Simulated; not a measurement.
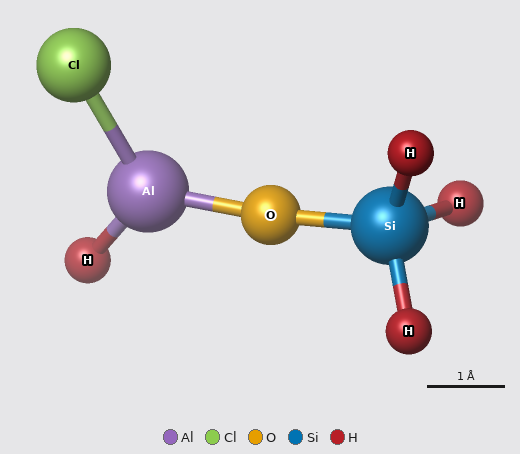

Fig. 1: The starting structure (ball-and-stick view, seen at a tilt). Sticks mark near contacts. Bond lengths as drawn: Al–Cl 2.10 Å, Al–H 1.56 Å, Al–O 1.67 Å, H–Si 1.47 Å and O–Si 1.63 Å.

Molecular dynamics, with input and output: AlSiH4ClO (part 1 of 3)

The run: molecular dynamics of AlSiH4ClO. Method and program: RHF/6-31G*.

It belongs to a series of runs on one base structure; here: dynamics from the start.

### The program's output
```
Engine: dft, aarch64-unknown-linux-gnu
Functional definition: HF
  exchange = exact_x
  correlation = 0
806 factors; integrals over basis functions are off by at most 5.0e-4 eV
mean field evaluation 1: about -29049.3346 eV, gradient 3.9e1 eV
mean field evaluation 2: about -29049.3900 eV, gradient 3.9e1 eV
mean field evaluation 4: about -29052.5686 eV, gradient 2.7e0 eV
mean field evaluation 8: about -29052.6034 eV, gradient 1.2e-1 eV
mean field -29052.60348138 eV, -1067.6634853788 hartree, gradient 6.1e-5 eV, S^2 0.000000; 0 other end points of the search recorded, 0 dependent functions left out
the calculation of the forces begins
reference -29052.60348138 eV, -1067.6634853788 hartree; 28, 28 occupied and 52, 52 virtual orbitals, 806 factors
md step     0: t =     0.00 fs  T =  1000.0 K  F+E_penalty+E_count = -29052.60348138 eV  E_kin = 0.775560 eV  conserved = -29051.82792139 eV  (34 SCF iters)
these checks for a lower state are left out or cut short: starts, cluster_reference, orbital_swaps, neighbouring_geometries, increment
806 factors; integrals over basis functions are off by at most 5.0e-4 eV
mean field evaluation 16: about -29052.5977 eV, gradient 1.8e-3 eV
mean field -29052.59765624 eV, -1067.6632713088 hartree, gradient 1.8e-5 eV, S^2 0.000000; 0 other end points of the search recorded, 0 dependent functions left out
the calculation of the forces begins
reference -29052.59765624 eV, -1067.6632713088 hartree; 28, 28 occupied and 52, 52 virtual orbitals, 806 factors
md step     1: t =     0.50 fs  T =   992.6 K  F+E_penalty+E_count = -29052.59765624 eV  E_kin = 0.769790 eV  conserved = -29051.82786662 eV  (26 SCF iters)
[... from here on the SCF iterations and repeated set-up lines of each step are left out, up to the last step ...]
md step     2: t =     1.00 fs  T =   971.1 K  F+E_penalty+E_count = -29052.58088184 eV  E_kin = 0.753135 eV  conserved = -29051.82774686 eV  (26 SCF iters)
md step     3: t =     1.50 fs  T =   937.9 K  F+E_penalty+E_count = -29052.55499707 eV  E_kin = 0.727415 eV  conserved = -29051.82758213 eV  (25 SCF iters)
md step     4: t =     2.00 fs  T =   896.4 K  F+E_penalty+E_count = -29052.52257026 eV  E_kin = 0.695175 eV  conserved = -29051.82739607 eV  (24 SCF iters)
md step     5: t =     2.50 fs  T =   850.1 K  F+E_penalty+E_count = -29052.48652599 eV  E_kin = 0.659315 eV  conserved = -29051.82721203 eV  (25 SCF iters)
md step     6: t =     3.00 fs  T =   802.9 K  F+E_penalty+E_count = -29052.44976968 eV  E_kin = 0.622722 eV  conserved = -29051.82705078 eV  (25 SCF iters)
md step     7: t =     3.50 fs  T =   758.1 K  F+E_penalty+E_count = -29052.41485676 eV  E_kin = 0.587933 eV  conserved = -29051.82692794 eV  (25 SCF iters)
md step     8: t =     4.00 fs  T =   718.1 K  F+E_penalty+E_count = -29052.38374364 eV  E_kin = 0.556899 eV  conserved = -29051.82685182 eV  (26 SCF iters)
md step     9: t =     4.50 fs  T =   684.4 K  F+E_penalty+E_count = -29052.35764424 eV  E_kin = 0.530830 eV  conserved = -29051.82682441 eV  (25 SCF iters)
md step    10: t =     5.00 fs  T =   657.8 K  F+E_penalty+E_count = -29052.33699240 eV  E_kin = 0.510165 eV  conserved = -29051.82684208 eV  (25 SCF iters)
md step    11: t =     5.50 fs  T =   637.8 K  F+E_penalty+E_count = -29052.32150123 eV  E_kin = 0.494623 eV  conserved = -29051.82689702 eV  (25 SCF iters)
md step    12: t =     6.00 fs  T =   623.2 K  F+E_penalty+E_count = -29052.31029787 eV  E_kin = 0.483346 eV  conserved = -29051.82697701 eV  (25 SCF iters)
md step    13: t =     6.50 fs  T =   612.6 K  F+E_penalty+E_count = -29052.30211840 eV  E_kin = 0.475081 eV  conserved = -29051.82706863 eV  (25 SCF iters)
md step    14: t =     7.00 fs  T =   604.0 K  F+E_penalty+E_count = -29052.29553632 eV  E_kin = 0.468420 eV  conserved = -29051.82715547 eV  (25 SCF iters)
md step    15: t =     7.50 fs  T =   595.8 K  F+E_penalty+E_count = -29052.28921905 eV  E_kin = 0.462045 eV  conserved = -29051.82722149 eV  (25 SCF iters)
md step    16: t =     8.00 fs  T =   586.7 K  F+E_penalty+E_count = -29052.28218545 eV  E_kin = 0.454990 eV  conserved = -29051.82725200 eV  (25 SCF iters)
md step    17: t =     8.50 fs  T =   576.2 K  F+E_penalty+E_count = -29052.27403890 eV  E_kin = 0.446870 eV  conserved = -29051.82723618 eV  (25 SCF iters)
md step    18: t =     9.00 fs  T =   564.8 K  F+E_penalty+E_count = -29052.26513056 eV  E_kin = 0.438038 eV  conserved = -29051.82717018 eV  (24 SCF iters)
md step    19: t =     9.50 fs  T =   554.0 K  F+E_penalty+E_count = -29052.25659960 eV  E_kin = 0.429628 eV  conserved = -29051.82706152 eV  (25 SCF iters)
md step    20: t =    10.00 fs  T =   545.9 K  F+E_penalty+E_count = -29052.25023849 eV  E_kin = 0.423411 eV  conserved = -29051.82693044 eV  (25 SCF iters)
md step    21: t =    10.50 fs  T =   543.4 K  F+E_penalty+E_count = -29052.24816547 eV  E_kin = 0.421474 eV  conserved = -29051.82680785 eV  (25 SCF iters)
md step    22: t =    11.00 fs  T =   548.9 K  F+E_penalty+E_count = -29052.25233921 eV  E_kin = 0.425742 eV  conserved = -29051.82672842 eV  (25 SCF iters)
md step    23: t =    11.50 fs  T =   564.0 K  F+E_penalty+E_count = -29052.26401749 eV  E_kin = 0.437443 eV  conserved = -29051.82672182 eV  (26 SCF iters)
md step    24: t =    12.00 fs  T =   588.8 K  F+E_penalty+E_count = -29052.28330339 eV  E_kin = 0.456665 eV  conserved = -29051.82680305 eV  (26 SCF iters)
md step    25: t =    12.50 fs  T =   621.7 K  F+E_penalty+E_count = -29052.30892426 eV  E_kin = 0.482143 eV  conserved = -29051.82696571 eV  (25 SCF iters)
md step    26: t =    13.00 fs  T =   659.3 K  F+E_penalty+E_count = -29052.33833452 eV  E_kin = 0.511358 eV  conserved = -29051.82718365 eV  (37 SCF iters)
md step    27: t =    13.50 fs  T =   697.5 K  F+E_penalty+E_count = -29052.36812809 eV  E_kin = 0.540943 eV  conserved = -29051.82741605 eV  (25 SCF iters)
md step    28: t =    14.00 fs  T =   731.5 K  F+E_penalty+E_count = -29052.39466041 eV  E_kin = 0.567297 eV  conserved = -29051.82762101 eV  (25 SCF iters)
md step    29: t =    14.50 fs  T =   757.2 K  F+E_penalty+E_count = -29052.41470498 eV  E_kin = 0.587227 eV  conserved = -29051.82776379 eV  (25 SCF iters)
md step    30: t =    15.00 fs  T =   771.7 K  F+E_penalty+E_count = -29052.42599080 eV  E_kin = 0.598481 eV  conserved = -29051.82782626 eV  (25 SCF iters)
md step    31: t =    15.50 fs  T =   773.7 K  F+E_penalty+E_count = -29052.42750222 eV  E_kin = 0.600043 eV  conserved = -29051.82780619 eV  (25 SCF iters)
md step    32: t =    16.00 fs  T =   763.6 K  F+E_penalty+E_count = -29052.41951770 eV  E_kin = 0.592180 eV  conserved = -29051.82771654 eV  (24 SCF iters)
md step    33: t =    16.50 fs  T =   743.0 K  F+E_penalty+E_count = -29052.40341655 eV  E_kin = 0.576247 eV  conserved = -29051.82757996 eV  (24 SCF iters)
md step    34: t =    17.00 fs  T =   714.8 K  F+E_penalty+E_count = -29052.38133280 eV  E_kin = 0.554353 eV  conserved = -29051.82742206 eV  (25 SCF iters)
md step    35: t =    17.50 fs  T =   682.0 K  F+E_penalty+E_count = -29052.35575000 eV  E_kin = 0.528956 eV  conserved = -29051.82726739 eV  (24 SCF iters)
md step    36: t =    18.00 fs  T =   647.9 K  F+E_penalty+E_count = -29052.32911489 eV  E_kin = 0.502484 eV  conserved = -29051.82713522 eV  (25 SCF iters)
md step    37: t =    18.50 fs  T =   615.1 K  F+E_penalty+E_count = -29052.30353071 eV  E_kin = 0.477027 eV  conserved = -29051.82703753 eV  (26 SCF iters)
md step    38: t =    19.00 fs  T =   585.6 K  F+E_penalty+E_count = -29052.28055995 eV  E_kin = 0.454145 eV  conserved = -29051.82697922 eV  (25 SCF iters)
md step    39: t =    19.50 fs  T =   560.6 K  F+E_penalty+E_count = -29052.26113934 eV  E_kin = 0.434774 eV  conserved = -29051.82695885 eV  (25 SCF iters)
md step    40: t =    20.00 fs  T =   540.6 K  F+E_penalty+E_count = -29052.24559370 eV  E_kin = 0.419244 eV  conserved = -29051.82697163 eV  (25 SCF iters)
md step    41: t =    20.50 fs  T =   525.2 K  F+E_penalty+E_count = -29052.23371993 eV  E_kin = 0.407362 eV  conserved = -29051.82700885 eV  (25 SCF iters)
md step    42: t =    21.00 fs  T =   513.9 K  F+E_penalty+E_count = -29052.22492406 eV  E_kin = 0.398545 eV  conserved = -29051.82706043 eV  (26 SCF iters)
md step    43: t =    21.50 fs  T =   505.4 K  F+E_penalty+E_count = -29052.21838734 eV  E_kin = 0.391983 eV  conserved = -29051.82711500 eV  (25 SCF iters)
md step    44: t =    22.00 fs  T =   498.8 K  F+E_penalty+E_count = -29052.21325042 eV  E_kin = 0.386831 eV  conserved = -29051.82716140 eV  (24 SCF iters)
md step    45: t =    22.50 fs  T =   493.0 K  F+E_penalty+E_count = -29052.20879810 eV  E_kin = 0.382382 eV  conserved = -29051.82718902 eV  (24 SCF iters)
md step    46: t =    23.00 fs  T =   487.7 K  F+E_penalty+E_count = -29052.20462708 eV  E_kin = 0.378242 eV  conserved = -29051.82718991 eV  (25 SCF iters)
md step    47: t =    23.50 fs  T =   482.8 K  F+E_penalty+E_count = -29052.20076802 eV  E_kin = 0.374445 eV  conserved = -29051.82716156 eV  (26 SCF iters)
md step    48: t =    24.00 fs  T =   479.0 K  F+E_penalty+E_count = -29052.19772792 eV  E_kin = 0.371493 eV  conserved = -29051.82710686 eV  (26 SCF iters)
md step    49: t =    24.50 fs  T =   477.5 K  F+E_penalty+E_count = -29052.19643419 eV  E_kin = 0.370305 eV  conserved = -29051.82703567 eV  (25 SCF iters)
md step    50: t =    25.00 fs  T =   479.7 K  F+E_penalty+E_count = -29052.19807203 eV  E_kin = 0.372052 eV  conserved = -29051.82696247 eV  (25 SCF iters)
md step    51: t =    25.50 fs  T =   487.3 K  F+E_penalty+E_count = -29052.20384378 eV  E_kin = 0.377918 eV  conserved = -29051.82690492 eV  (25 SCF iters)
md step    52: t =    26.00 fs  T =   501.4 K  F+E_penalty+E_count = -29052.21469287 eV  E_kin = 0.388832 eV  conserved = -29051.82687878 eV  (25 SCF iters)
md step    53: t =    26.50 fs  T =   522.5 K  F+E_penalty+E_count = -29052.23105442 eV  E_kin = 0.405219 eV  conserved = -29051.82689470 eV  (26 SCF iters)
md step    54: t =    27.00 fs  T =   550.4 K  F+E_penalty+E_count = -29052.25268231 eV  E_kin = 0.426830 eV  conserved = -29051.82695710 eV  (25 SCF iters)
md step    55: t =    27.50 fs  T =   583.7 K  F+E_penalty+E_count = -29052.27858412 eV  E_kin = 0.452674 eV  conserved = -29051.82706259 eV  (25 SCF iters)
md step    56: t =    28.00 fs  T =   620.3 K  F+E_penalty+E_count = -29052.30708224 eV  E_kin = 0.481088 eV  conserved = -29051.82719911 eV  (36 SCF iters)
md step    57: t =    28.50 fs  T =   657.5 K  F+E_penalty+E_count = -29052.33600495 eV  E_kin = 0.509918 eV  conserved = -29051.82734846 eV  (26 SCF iters)
md step    58: t =    29.00 fs  T =   692.2 K  F+E_penalty+E_count = -29052.36298196 eV  E_kin = 0.536817 eV  conserved = -29051.82748772 eV  (26 SCF iters)
md step    59: t =    29.50 fs  T =   721.5 K  F+E_penalty+E_count = -29052.38580025 eV  E_kin = 0.559592 eV  conserved = -29051.82759518 eV  (25 SCF iters)
md step    60: t =    30.00 fs  T =   743.4 K  F+E_penalty+E_count = -29052.40274027 eV  E_kin = 0.576540 eV  conserved = -29051.82765548 eV  (25 SCF iters)
md step    61: t =    30.50 fs  T =   756.5 K  F+E_penalty+E_count = -29052.41281395 eV  E_kin = 0.586676 eV  conserved = -29051.82766270 eV  (25 SCF iters)
md step    62: t =    31.00 fs  T =   760.5 K  F+E_penalty+E_count = -29052.41585387 eV  E_kin = 0.589828 eV  conserved = -29051.82762269 eV  (25 SCF iters)
md step    63: t =    31.50 fs  T =   756.3 K  F+E_penalty+E_count = -29052.41243924 eV  E_kin = 0.586561 eV  conserved = -29051.82754761 eV  (26 SCF iters)
md step    64: t =    32.00 fs  T =   745.3 K  F+E_penalty+E_count = -29052.40370466 eV  E_kin = 0.577994 eV  conserved = -29051.82745370 eV  (25 SCF iters)
md step    65: t =    32.50 fs  T =   729.2 K  F+E_penalty+E_count = -29052.39108623 eV  E_kin = 0.565544 eV  conserved = -29051.82735689 eV  (25 SCF iters)
md step    66: t =    33.00 fs  T =   710.0 K  F+E_penalty+E_count = -29052.37606937 eV  E_kin = 0.550685 eV  conserved = -29051.82727086 eV  (26 SCF iters)
md step    67: t =    33.50 fs  T =   689.5 K  F+E_penalty+E_count = -29052.35997880 eV  E_kin = 0.534732 eV  conserved = -29051.82720381 eV  (25 SCF iters)
md step    68: t =    34.00 fs  T =   668.8 K  F+E_penalty+E_count = -29052.34384097 eV  E_kin = 0.518706 eV  conserved = -29051.82716089 eV  (25 SCF iters)
md step    69: t =    34.50 fs  T =   648.9 K  F+E_penalty+E_count = -29052.32831429 eV  E_kin = 0.503267 eV  conserved = -29051.82714120 eV  (26 SCF iters)
md step    70: t =    35.00 fs  T =   630.1 K  F+E_penalty+E_count = -29052.31369593 eV  E_kin = 0.488716 eV  conserved = -29051.82714091 eV  (25 SCF iters)
md step    71: t =    35.50 fs  T =   612.5 K  F+E_penalty+E_count = -29052.29998796 eV  E_kin = 0.475063 eV  conserved = -29051.82715214 eV  (25 SCF iters)
md step    72: t =    36.00 fs  T =   595.9 K  F+E_penalty+E_count = -29052.28701946 eV  E_kin = 0.462147 eV  conserved = -29051.82716509 eV  (25 SCF iters)
md step    73: t =    36.50 fs  T =   580.0 K  F+E_penalty+E_count = -29052.27460278 eV  E_kin = 0.449791 eV  conserved = -29051.82716928 eV  (25 SCF iters)
md step    74: t =    37.00 fs  T =   564.7 K  F+E_penalty+E_count = -29052.26269691 eV  E_kin = 0.437962 eV  conserved = -29051.82715650 eV  (25 SCF iters)
md step    75: t =    37.50 fs  T =   550.4 K  F+E_penalty+E_count = -29052.25153507 eV  E_kin = 0.426896 eV  conserved = -29051.82712387 eV  (25 SCF iters)
md step    76: t =    38.00 fs  T =   537.9 K  F+E_penalty+E_count = -29052.24166815 eV  E_kin = 0.417140 eV  conserved = -29051.82707529 eV  (25 SCF iters)
md step    77: t =    38.50 fs  T =   528.0 K  F+E_penalty+E_count = -29052.23389245 eV  E_kin = 0.409479 eV  conserved = -29051.82702315 eV  (25 SCF iters)
md step    78: t =    39.00 fs  T =   521.9 K  F+E_penalty+E_count = -29052.22905636 eV  E_kin = 0.404744 eV  conserved = -29051.82698512 eV  (24 SCF iters)
md step    79: t =    39.50 fs  T =   520.3 K  F+E_penalty+E_count = -29052.22779538 eV  E_kin = 0.403556 eV  conserved = -29051.82697620 eV  (25 SCF iters)
md step    80: t =    40.00 fs  T =   523.6 K  F+E_penalty+E_count = -29052.23029501 eV  E_kin = 0.406092 eV  conserved = -29051.82700390 eV  (25 SCF iters)
md step    81: t =    40.50 fs  T =   531.2 K  F+E_penalty+E_count = -29052.23617861 eV  E_kin = 0.411984 eV  conserved = -29051.82706235 eV  (25 SCF iters)
md step    82: t =    41.00 fs  T =   542.0 K  F+E_penalty+E_count = -29052.24458966 eV  E_kin = 0.420391 eV  conserved = -29051.82713484 eV  (25 SCF iters)
md step    83: t =    41.50 fs  T =   554.8 K  F+E_penalty+E_count = -29052.25444491 eV  E_kin = 0.430253 eV  conserved = -29051.82719952 eV  (25 SCF iters)
md step    84: t =    42.00 fs  T =   568.1 K  F+E_penalty+E_count = -29052.26476121 eV  E_kin = 0.440603 eV  conserved = -29051.82723964 eV  (25 SCF iters)
md step    85: t =    42.50 fs  T =   581.3 K  F+E_penalty+E_count = -29052.27491223 eV  E_kin = 0.450822 eV  conserved = -29051.82724891 eV  (36 SCF iters)
md step    86: t =    43.00 fs  T =   594.0 K  F+E_penalty+E_count = -29052.28471495 eV  E_kin = 0.460716 eV  conserved = -29051.82723722 eV  (25 SCF iters)
md step    87: t =    43.50 fs  T =   606.5 K  F+E_penalty+E_count = -29052.29430586 eV  E_kin = 0.470405 eV  conserved = -29051.82722113 eV  (25 SCF iters)
md step    88: t =    44.00 fs  T =   619.0 K  F+E_penalty+E_count = -29052.30389132 eV  E_kin = 0.480079 eV  conserved = -29051.82721800 eV  (25 SCF iters)
md step    89: t =    44.50 fs  T =   631.5 K  F+E_penalty+E_count = -29052.31348556 eV  E_kin = 0.489741 eV  conserved = -29051.82723833 eV  (25 SCF iters)
md step    90: t =    45.00 fs  T =   643.5 K  F+E_penalty+E_count = -29052.32275292 eV  E_kin = 0.499056 eV  conserved = -29051.82728156 eV  (25 SCF iters)
md step    91: t =    45.50 fs  T =   654.2 K  F+E_penalty+E_count = -29052.33100980 eV  E_kin = 0.507350 eV  conserved = -29051.82733810 eV  (25 SCF iters)
md step    92: t =    46.00 fs  T =   662.4 K  F+E_penalty+E_count = -29052.33736289 eV  E_kin = 0.513743 eV  conserved = -29051.82739434 eV  (25 SCF iters)
md step    93: t =    46.50 fs  T =   667.1 K  F+E_penalty+E_count = -29052.34091086 eV  E_kin = 0.517344 eV  conserved = -29051.82743872 eV  (25 SCF iters)
md step    94: t =    47.00 fs  T =   667.2 K  F+E_penalty+E_count = -29052.34092520 eV  E_kin = 0.517432 eV  conserved = -29051.82746443 eV  (26 SCF iters)
md step    95: t =    47.50 fs  T =   662.2 K  F+E_penalty+E_count = -29052.33695812 eV  E_kin = 0.513558 eV  conserved = -29051.82747047 eV  (25 SCF iters)
md step    96: t =    48.00 fs  T =   651.9 K  F+E_penalty+E_count = -29052.32886182 eV  E_kin = 0.505572 eV  conserved = -29051.82746060 eV  (25 SCF iters)
md step    97: t =    48.50 fs  T =   636.4 K  F+E_penalty+E_count = -29052.31673941 eV  E_kin = 0.493568 eV  conserved = -29051.82744010 eV  (25 SCF iters)
md step    98: t =    49.00 fs  T =   616.1 K  F+E_penalty+E_count = -29052.30086901 eV  E_kin = 0.477821 eV  conserved = -29051.82741376 eV  (25 SCF iters)
md step    99: t =    49.50 fs  T =   591.5 K  F+E_penalty+E_count = -29052.28163948 eV  E_kin = 0.458717 eV  conserved = -29051.82738318 eV  (25 SCF iters)
md step   100: t =    50.00 fs  T =   563.1 K  F+E_penalty+E_count = -29052.25952956 eV  E_kin = 0.436735 eV  conserved = -29051.82734625 eV  (24 SCF iters)
md step   101: t =    50.50 fs  T =   531.8 K  F+E_penalty+E_count = -29052.23513980 eV  E_kin = 0.412481 eV  conserved = -29051.82729825 eV  (24 SCF iters)
md step   102: t =    51.00 fs  T =   498.7 K  F+E_penalty+E_count = -29052.20926329 eV  E_kin = 0.386752 eV  conserved = -29051.82723354 eV  (24 SCF iters)
```

Run time: the run behind this (8 atoms in its input) took 4.2 min of wall time on one thread of Arm Neoverse V1, with a peak memory of 0.14 GiB. Command: `dft run input.yaml --threads 1 --pin off --max-ram 2048MiB --backend cpu --events-out ev --progress --plain --runs-dir out`. The host was shared, and the program was a development build.
